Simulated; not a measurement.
SnH5O4F: molecular dynamics (part 1 of 3)

- system: SnH5O4F
- method: RKS PBE0/def2-SVP

It belongs to a series of runs on one base structure; here: dynamics from the highest image of the converged band. Figures and captions count atoms from 1; the log counts them from 0 in places.

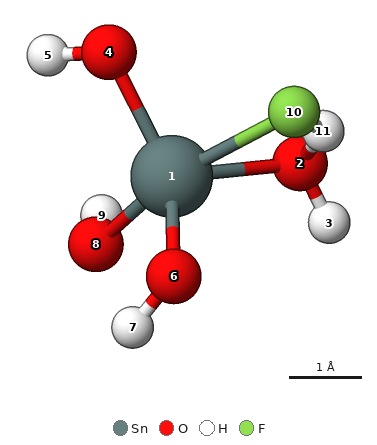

*The starting structure (ball-and-stick view, seen at a tilt; atoms are numbered from 1 in the order of the input). Sticks mark near contacts.*

## Input
```yaml
crystal:
  periodic: [false, false, false]
  atoms:
    - { symbol: Sn, position_ang: [0.084289, 0.173335, 0.047316] }
    - { symbol: O, position_ang: [0.012292, 0.017413, 2.144649] }
    - { symbol: H, position_ang: [-0.866754, 0.077299, 2.539156] }
    - { symbol: O, position_ang: [1.862389, -0.297916, -0.631585] }
    - { symbol: H, position_ang: [1.773854, -1.072803, -1.202221] }
    - { symbol: O, position_ang: [-1.058141, 1.586176, -0.686147] }
    - { symbol: H, position_ang: [-1.794912, 1.161594, -1.146661] }
    - { symbol: O, position_ang: [-1.056861, -1.392072, -0.394048] }
    - { symbol: H, position_ang: [-0.813631, -2.17995, 0.1064] }
    - { symbol: F, position_ang: [1.095476, 1.745096, 1.213646] }
    - { symbol: H, position_ang: [0.6416, 1.089128, 1.989194] }
basis:
  gaussian: { orbitals: def2-SVP }
hamiltonian:
  xc: pbe0
md:
  timestep: 0.5
  n_steps: 200
  ensemble: nve
  temperature: 100.0
  initial_velocities: maxwell_boltzmann
  seed: 6532
```

Machine: 4 threads of Arm Neoverse V2, 24 GiB of memory available, shared host.

Command:
```bash
dft run input.yaml --threads 4 --pin off --max-ram 5120MiB --backend cpu --events-out ev --progress --plain --runs-dir out
```

## The program's output
```
Engine: dft, aarch64-unknown-linux-gnu
Functional definition: PBE0
  parameter a = 0.25
  parameter kappa = 0.804
  parameter beta = 0.06672455060314922
  exchange = (1 - a)*pbe_x(kappa = kappa, mu = beta*pi^2/3) + a*exact_x
  correlation = pbe_c(beta = beta)
1342 factors; integrals over basis functions are off by at most 2.2e-4 eV
mean field evaluation 1: about -16784.8628 eV, gradient 9.1e1 eV
mean field evaluation 2: about -16763.8724 eV, gradient 1.4e2 eV
mean field evaluation 4: about -16799.3623 eV, gradient 6.3e0 eV
mean field evaluation 8: about -16799.4871 eV, gradient 1.2e-1 eV
mean field evaluation 16: about -16799.4871 eV, gradient 2.7e-5 eV
mean field -16799.48714711 eV, -617.3697655549 hartree, gradient 2.7e-5 eV, S^2 0.000000; 0 other end points of the search recorded, 0 dependent functions left out
the calculation of the forces begins
reference -16799.48717690 eV, -617.3697666498 hartree; 34, 34 occupied and 87, 87 virtual orbitals, 1342 factors
md step     0: t =     0.00 fs  T =   100.0 K  F+E_penalty+E_count = -16799.48714711 eV  E_kin = 0.116334 eV  conserved = -16799.37081311 eV  (28 SCF iters)
these checks for a lower state are left out or cut short: starts, cluster_reference, orbital_swaps, neighbouring_geometries, increment
1342 factors; integrals over basis functions are off by at most 2.2e-4 eV
mean field -16799.48277031 eV, -617.3696047105 hartree, gradient 2.0e-5 eV, S^2 0.000000; 0 other end points of the search recorded, 0 dependent functions left out
the calculation of the forces begins
reference -16799.48280011 eV, -617.3696058058 hartree; 34, 34 occupied and 87, 87 virtual orbitals, 1342 factors
md step     1: t =     0.50 fs  T =    96.4 K  F+E_penalty+E_count = -16799.48277031 eV  E_kin = 0.112128 eV  conserved = -16799.37064259 eV  (32 SCF iters)
[... from here on the SCF iterations and repeated set-up lines of each step are left out, up to the last step ...]
md step     2: t =     1.00 fs  T =    87.4 K  F+E_penalty+E_count = -16799.47201924 eV  E_kin = 0.101708 eV  conserved = -16799.37031127 eV  (33 SCF iters)
md step     3: t =     1.50 fs  T =    77.3 K  F+E_penalty+E_count = -16799.45993688 eV  E_kin = 0.089957 eV  conserved = -16799.36997999 eV  (34 SCF iters)
md step     4: t =     2.00 fs  T =    70.4 K  F+E_penalty+E_count = -16799.45165816 eV  E_kin = 0.081876 eV  conserved = -16799.36978202 eV  (34 SCF iters)
md step     5: t =     2.50 fs  T =    69.2 K  F+E_penalty+E_count = -16799.45028103 eV  E_kin = 0.080495 eV  conserved = -16799.36978625 eV  (25 SCF iters)
md step     6: t =     3.00 fs  T =    73.7 K  F+E_penalty+E_count = -16799.45574826 eV  E_kin = 0.085762 eV  conserved = -16799.36998589 eV  (33 SCF iters)
md step     7: t =     3.50 fs  T =    81.4 K  F+E_penalty+E_count = -16799.46495154 eV  E_kin = 0.094649 eV  conserved = -16799.37030292 eV  (33 SCF iters)
md step     8: t =     4.00 fs  T =    88.0 K  F+E_penalty+E_count = -16799.47297469 eV  E_kin = 0.102365 eV  conserved = -16799.37060924 eV  (32 SCF iters)
md step     9: t =     4.50 fs  T =    89.7 K  F+E_penalty+E_count = -16799.47515103 eV  E_kin = 0.104393 eV  conserved = -16799.37075790 eV  (33 SCF iters)
md step    10: t =     5.00 fs  T =    84.9 K  F+E_penalty+E_count = -16799.46935926 eV  E_kin = 0.098716 eV  conserved = -16799.37064358 eV  (32 SCF iters)
md step    11: t =     5.50 fs  T =    75.0 K  F+E_penalty+E_count = -16799.45757442 eV  E_kin = 0.087290 eV  conserved = -16799.37028426 eV  (32 SCF iters)
md step    12: t =     6.00 fs  T =    65.0 K  F+E_penalty+E_count = -16799.44545930 eV  E_kin = 0.075594 eV  conserved = -16799.36986494 eV  (32 SCF iters)
md step    13: t =     6.50 fs  T =    60.0 K  F+E_penalty+E_count = -16799.43946508 eV  E_kin = 0.069811 eV  conserved = -16799.36965392 eV  (32 SCF iters)
md step    14: t =     7.00 fs  T =    62.7 K  F+E_penalty+E_count = -16799.44279913 eV  E_kin = 0.072996 eV  conserved = -16799.36980357 eV  (32 SCF iters)
md step    15: t =     7.50 fs  T =    71.3 K  F+E_penalty+E_count = -16799.45318215 eV  E_kin = 0.082967 eV  conserved = -16799.37021511 eV  (32 SCF iters)
md step    16: t =     8.00 fs  T =    80.5 K  F+E_penalty+E_count = -16799.46430985 eV  E_kin = 0.093688 eV  conserved = -16799.37062174 eV  (32 SCF iters)
md step    17: t =     8.50 fs  T =    85.1 K  F+E_penalty+E_count = -16799.46984108 eV  E_kin = 0.099044 eV  conserved = -16799.37079675 eV  (29 SCF iters)
md step    18: t =     9.00 fs  T =    82.7 K  F+E_penalty+E_count = -16799.46689057 eV  E_kin = 0.096208 eV  conserved = -16799.37068307 eV  (32 SCF iters)
md step    19: t =     9.50 fs  T =    74.5 K  F+E_penalty+E_count = -16799.45702729 eV  E_kin = 0.086651 eV  conserved = -16799.37037599 eV  (33 SCF iters)
md step    20: t =    10.00 fs  T =    64.4 K  F+E_penalty+E_count = -16799.44490403 eV  E_kin = 0.074869 eV  conserved = -16799.37003467 eV  (34 SCF iters)
md step    21: t =    10.50 fs  T =    56.7 K  F+E_penalty+E_count = -16799.43580417 eV  E_kin = 0.066002 eV  conserved = -16799.36980252 eV  (34 SCF iters)
md step    22: t =    11.00 fs  T =    54.7 K  F+E_penalty+E_count = -16799.43336121 eV  E_kin = 0.063598 eV  conserved = -16799.36976306 eV  (33 SCF iters)
md step    23: t =    11.50 fs  T =    58.7 K  F+E_penalty+E_count = -16799.43820567 eV  E_kin = 0.068281 eV  conserved = -16799.36992435 eV  (33 SCF iters)
md step    24: t =    12.00 fs  T =    66.7 K  F+E_penalty+E_count = -16799.44782059 eV  E_kin = 0.077597 eV  conserved = -16799.37022348 eV  (33 SCF iters)
md step    25: t =    12.50 fs  T =    74.8 K  F+E_penalty+E_count = -16799.45755119 eV  E_kin = 0.087008 eV  conserved = -16799.37054330 eV  (32 SCF iters)
md step    26: t =    13.00 fs  T =    78.9 K  F+E_penalty+E_count = -16799.46249181 eV  E_kin = 0.091752 eV  conserved = -16799.37073986 eV  (32 SCF iters)
md step    27: t =    13.50 fs  T =    76.6 K  F+E_penalty+E_count = -16799.45975435 eV  E_kin = 0.089060 eV  conserved = -16799.37069392 eV  (33 SCF iters)
md step    28: t =    14.00 fs  T =    68.7 K  F+E_penalty+E_count = -16799.45026198 eV  E_kin = 0.079874 eV  conserved = -16799.37038835 eV  (33 SCF iters)
md step    29: t =    14.50 fs  T =    59.2 K  F+E_penalty+E_count = -16799.43888321 eV  E_kin = 0.068914 eV  conserved = -16799.36996885 eV  (32 SCF iters)
md step    30: t =    15.00 fs  T =    53.6 K  F+E_penalty+E_count = -16799.43210301 eV  E_kin = 0.062407 eV  conserved = -16799.36969644 eV  (26 SCF iters)
md step    31: t =    15.50 fs  T =    55.3 K  F+E_penalty+E_count = -16799.43407052 eV  E_kin = 0.064305 eV  conserved = -16799.36976574 eV  (24 SCF iters)
md step    32: t =    16.00 fs  T =    63.3 K  F+E_penalty+E_count = -16799.44372147 eV  E_kin = 0.073585 eV  conserved = -16799.37013656 eV  (33 SCF iters)
md step    33: t =    16.50 fs  T =    72.9 K  F+E_penalty+E_count = -16799.45538084 eV  E_kin = 0.084817 eV  conserved = -16799.37056366 eV  (32 SCF iters)
md step    34: t =    17.00 fs  T =    78.8 K  F+E_penalty+E_count = -16799.46241557 eV  E_kin = 0.091621 eV  conserved = -16799.37079455 eV  (32 SCF iters)
md step    35: t =    17.50 fs  T =    77.7 K  F+E_penalty+E_count = -16799.46108561 eV  E_kin = 0.090354 eV  conserved = -16799.37073150 eV  (32 SCF iters)
md step    36: t =    18.00 fs  T =    70.2 K  F+E_penalty+E_count = -16799.45215290 eV  E_kin = 0.081708 eV  conserved = -16799.37044458 eV  (30 SCF iters)
md step    37: t =    18.50 fs  T =    60.0 K  F+E_penalty+E_count = -16799.43991836 eV  E_kin = 0.069829 eV  conserved = -16799.37008938 eV  (34 SCF iters)
md step    38: t =    19.00 fs  T =    51.6 K  F+E_penalty+E_count = -16799.42984800 eV  E_kin = 0.060028 eV  conserved = -16799.36981986 eV  (25 SCF iters)
md step    39: t =    19.50 fs  T =    48.5 K  F+E_penalty+E_count = -16799.42614311 eV  E_kin = 0.056408 eV  conserved = -16799.36973461 eV  (25 SCF iters)
md step    40: t =    20.00 fs  T =    51.8 K  F+E_penalty+E_count = -16799.43014526 eV  E_kin = 0.060288 eV  conserved = -16799.36985740 eV  (24 SCF iters)
md step    41: t =    20.50 fs  T =    60.0 K  F+E_penalty+E_count = -16799.43993833 eV  E_kin = 0.069799 eV  conserved = -16799.37013914 eV  (34 SCF iters)
md step    42: t =    21.00 fs  T =    69.3 K  F+E_penalty+E_count = -16799.45113430 eV  E_kin = 0.080662 eV  conserved = -16799.37047262 eV  (32 SCF iters)
md step    43: t =    21.50 fs  T =    75.5 K  F+E_penalty+E_count = -16799.45859857 eV  E_kin = 0.087881 eV  conserved = -16799.37071741 eV  (32 SCF iters)
md step    44: t =    22.00 fs  T =    75.6 K  F+E_penalty+E_count = -16799.45868007 eV  E_kin = 0.087937 eV  conserved = -16799.37074285 eV  (32 SCF iters)
md step    45: t =    22.50 fs  T =    69.4 K  F+E_penalty+E_count = -16799.45120668 eV  E_kin = 0.080707 eV  conserved = -16799.37049972 eV  (32 SCF iters)
md step    46: t =    23.00 fs  T =    60.2 K  F+E_penalty+E_count = -16799.44012575 eV  E_kin = 0.070034 eV  conserved = -16799.37009171 eV  (32 SCF iters)
md step    47: t =    23.50 fs  T =    53.3 K  F+E_penalty+E_count = -16799.43179402 eV  E_kin = 0.062032 eV  conserved = -16799.36976231 eV  (33 SCF iters)
md step    48: t =    24.00 fs  T =    52.9 K  F+E_penalty+E_count = -16799.43125596 eV  E_kin = 0.061516 eV  conserved = -16799.36974002 eV  (25 SCF iters)
md step    49: t =    24.50 fs  T =    59.1 K  F+E_penalty+E_count = -16799.43884819 eV  E_kin = 0.068800 eV  conserved = -16799.37004783 eV  (32 SCF iters)
md step    50: t =    25.00 fs  T =    68.2 K  F+E_penalty+E_count = -16799.44987404 eV  E_kin = 0.079398 eV  conserved = -16799.37047622 eV  (32 SCF iters)
md step    51: t =    25.50 fs  T =    74.7 K  F+E_penalty+E_count = -16799.45771546 eV  E_kin = 0.086959 eV  conserved = -16799.37075667 eV  (33 SCF iters)
md step    52: t =    26.00 fs  T =    74.9 K  F+E_penalty+E_count = -16799.45789434 eV  E_kin = 0.087144 eV  conserved = -16799.37075051 eV  (33 SCF iters)
md step    53: t =    26.50 fs  T =    68.6 K  F+E_penalty+E_count = -16799.45028572 eV  E_kin = 0.079788 eV  conserved = -16799.37049751 eV  (33 SCF iters)
md step    54: t =    27.00 fs  T =    58.9 K  F+E_penalty+E_count = -16799.43863048 eV  E_kin = 0.068484 eV  conserved = -16799.37014621 eV  (34 SCF iters)
md step    55: t =    27.50 fs  T =    50.2 K  F+E_penalty+E_count = -16799.42829984 eV  E_kin = 0.058441 eV  conserved = -16799.36985865 eV  (25 SCF iters)
md step    56: t =    28.00 fs  T =    46.4 K  F+E_penalty+E_count = -16799.42375823 eV  E_kin = 0.054012 eV  conserved = -16799.36974587 eV  (29 SCF iters)
md step    57: t =    28.50 fs  T =    48.9 K  F+E_penalty+E_count = -16799.42677526 eV  E_kin = 0.056933 eV  conserved = -16799.36984239 eV  (25 SCF iters)
md step    58: t =    29.00 fs  T =    56.5 K  F+E_penalty+E_count = -16799.43584814 eV  E_kin = 0.065741 eV  conserved = -16799.37010747 eV  (25 SCF iters)
md step    59: t =    29.50 fs  T =    65.7 K  F+E_penalty+E_count = -16799.44684148 eV  E_kin = 0.076400 eV  conserved = -16799.37044160 eV  (34 SCF iters)
md step    60: t =    30.00 fs  T =    72.1 K  F+E_penalty+E_count = -16799.45458682 eV  E_kin = 0.083877 eV  conserved = -16799.37071024 eV  (32 SCF iters)
md step    61: t =    30.50 fs  T =    72.4 K  F+E_penalty+E_count = -16799.45503343 eV  E_kin = 0.084254 eV  conserved = -16799.37077939 eV  (32 SCF iters)
md step    62: t =    31.00 fs  T =    66.0 K  F+E_penalty+E_count = -16799.44732056 eV  E_kin = 0.076743 eV  conserved = -16799.37057785 eV  (33 SCF iters)
md step    63: t =    31.50 fs  T =    55.5 K  F+E_penalty+E_count = -16799.43477541 eV  E_kin = 0.064603 eV  conserved = -16799.37017211 eV  (33 SCF iters)
md step    64: t =    32.00 fs  T =    46.4 K  F+E_penalty+E_count = -16799.42376039 eV  E_kin = 0.053979 eV  conserved = -16799.36978172 eV  (26 SCF iters)
md step    65: t =    32.50 fs  T =    43.5 K  F+E_penalty+E_count = -16799.42027480 eV  E_kin = 0.050615 eV  conserved = -16799.36965985 eV  (25 SCF iters)
md step    66: t =    33.00 fs  T =    48.4 K  F+E_penalty+E_count = -16799.42617480 eV  E_kin = 0.056282 eV  conserved = -16799.36989297 eV  (25 SCF iters)
md step    67: t =    33.50 fs  T =    58.1 K  F+E_penalty+E_count = -16799.43790491 eV  E_kin = 0.067584 eV  conserved = -16799.37032052 eV  (33 SCF iters)
md step    68: t =    34.00 fs  T =    67.2 K  F+E_penalty+E_count = -16799.44888459 eV  E_kin = 0.078216 eV  conserved = -16799.37066810 eV  (32 SCF iters)
md step    69: t =    34.50 fs  T =    71.2 K  F+E_penalty+E_count = -16799.45363171 eV  E_kin = 0.082878 eV  conserved = -16799.37075326 eV  (33 SCF iters)
md step    70: t =    35.00 fs  T =    68.8 K  F+E_penalty+E_count = -16799.45061438 eV  E_kin = 0.080040 eV  conserved = -16799.37057389 eV  (33 SCF iters)
md step    71: t =    35.50 fs  T =    62.0 K  F+E_penalty+E_count = -16799.44241268 eV  E_kin = 0.072154 eV  conserved = -16799.37025843 eV  (34 SCF iters)
md step    72: t =    36.00 fs  T =    54.9 K  F+E_penalty+E_count = -16799.43382121 eV  E_kin = 0.063853 eV  conserved = -16799.36996784 eV  (33 SCF iters)
md step    73: t =    36.50 fs  T =    51.2 K  F+E_penalty+E_count = -16799.42935294 eV  E_kin = 0.059532 eV  conserved = -16799.36982089 eV  (33 SCF iters)
md step    74: t =    37.00 fs  T =    52.8 K  F+E_penalty+E_count = -16799.43133139 eV  E_kin = 0.061468 eV  conserved = -16799.36986375 eV  (33 SCF iters)
md step    75: t =    37.50 fs  T =    59.4 K  F+E_penalty+E_count = -16799.43911978 eV  E_kin = 0.069050 eV  conserved = -16799.37006994 eV  (29 SCF iters)
md step    76: t =    38.00 fs  T =    68.0 K  F+E_penalty+E_count = -16799.44951728 eV  E_kin = 0.079159 eV  conserved = -16799.37035843 eV  (33 SCF iters)
md step    77: t =    38.50 fs  T =    75.2 K  F+E_penalty+E_count = -16799.45806052 eV  E_kin = 0.087446 eV  conserved = -16799.37061432 eV  (32 SCF iters)
md step    78: t =    39.00 fs  T =    77.5 K  F+E_penalty+E_count = -16799.46087277 eV  E_kin = 0.090157 eV  conserved = -16799.37071533 eV  (33 SCF iters)
md step    79: t =    39.50 fs  T =    73.9 K  F+E_penalty+E_count = -16799.45657793 eV  E_kin = 0.085998 eV  conserved = -16799.37057992 eV  (33 SCF iters)
md step    80: t =    40.00 fs  T =    66.4 K  F+E_penalty+E_count = -16799.44748476 eV  E_kin = 0.077248 eV  conserved = -16799.37023716 eV  (32 SCF iters)
md step    81: t =    40.50 fs  T =    59.4 K  F+E_penalty+E_count = -16799.43900769 eV  E_kin = 0.069143 eV  conserved = -16799.36986449 eV  (33 SCF iters)
md step    82: t =    41.00 fs  T =    57.7 K  F+E_penalty+E_count = -16799.43687902 eV  E_kin = 0.067170 eV  conserved = -16799.36970900 eV  (25 SCF iters)
md step    83: t =    41.50 fs  T =    63.2 K  F+E_penalty+E_count = -16799.44344192 eV  E_kin = 0.073543 eV  conserved = -16799.36989926 eV  (25 SCF iters)
md step    84: t =    42.00 fs  T =    73.5 K  F+E_penalty+E_count = -16799.45577584 eV  E_kin = 0.085455 eV  conserved = -16799.37032087 eV  (32 SCF iters)
md step    85: t =    42.50 fs  T =    83.1 K  F+E_penalty+E_count = -16799.46740821 eV  E_kin = 0.096705 eV  conserved = -16799.37070360 eV  (32 SCF iters)
md step    86: t =    43.00 fs  T =    87.3 K  F+E_penalty+E_count = -16799.47235675 eV  E_kin = 0.101526 eV  conserved = -16799.37083063 eV  (32 SCF iters)
md step    87: t =    43.50 fs  T =    84.1 K  F+E_penalty+E_count = -16799.46846720 eV  E_kin = 0.097802 eV  conserved = -16799.37066492 eV  (33 SCF iters)
md step    88: t =    44.00 fs  T =    75.5 K  F+E_penalty+E_count = -16799.45810108 eV  E_kin = 0.087777 eV  conserved = -16799.37032370 eV  (32 SCF iters)
md step    89: t =    44.50 fs  T =    65.7 K  F+E_penalty+E_count = -16799.44642996 eV  E_kin = 0.076451 eV  conserved = -16799.36997850 eV  (33 SCF iters)
```

Run time: the PBE0/def2-SVP dynamics run behind this (11 atoms in its input) took 6.9 min of wall time on 4 threads of Arm Neoverse V2. The machine was shared, and the program was a development build.
